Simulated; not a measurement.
# Electron bands of 1T-ZnBr₂ 3 layers

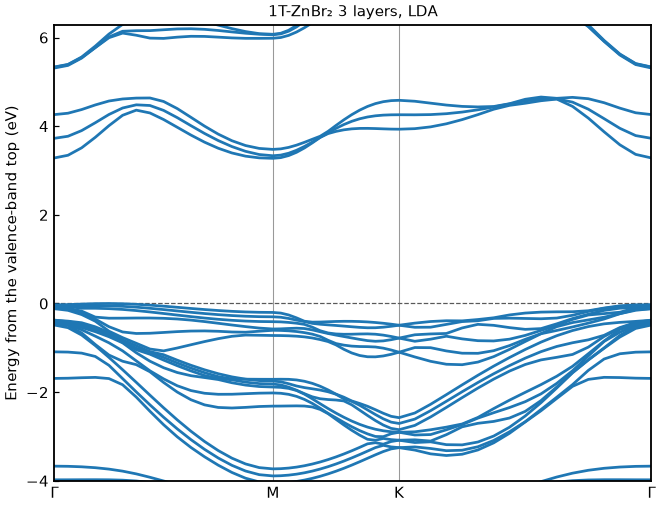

1T-ZnBr₂ 3 layers, with a = 3.663 Å in the plane. These bands were taken from an LDA calculation by the program (a plane-wave cutoff of 420 eV and 18 × 18 × 1 k-points). Zero is the top of the valence band.

On the lines shown, the highest filled state is between Γ and M (about 25 % of the way from Γ), the lowest empty one at M. That makes an indirect gap of 3.28 eV. Vertical transitions start at 3.31 eV, at Γ. LDA as a rule gives too small a gap, so the measured one is probably larger. The run leaves out spin–orbit coupling, which splits some of these bands by up to a few tenths of an eV.

| point | highest filled (eV) | lowest empty (eV) | difference (eV) |
| --- | --- | --- | --- |
| Γ | −0.03 | 3.28 | 3.31 |
| M | −0.20 | 3.28 | 3.48 |
| K | −0.49 | 3.93 | 4.42 |

The run (SCF, bands and DOS, LDA, ZnBr2, 9 atoms, k-mesh 18×18×1, cutoff 420 eV) took 54 s on 4 threads of Intel Xeon Platinum 8259CL at 2.50GHz (Skylake/Cascade Lake), shared host.
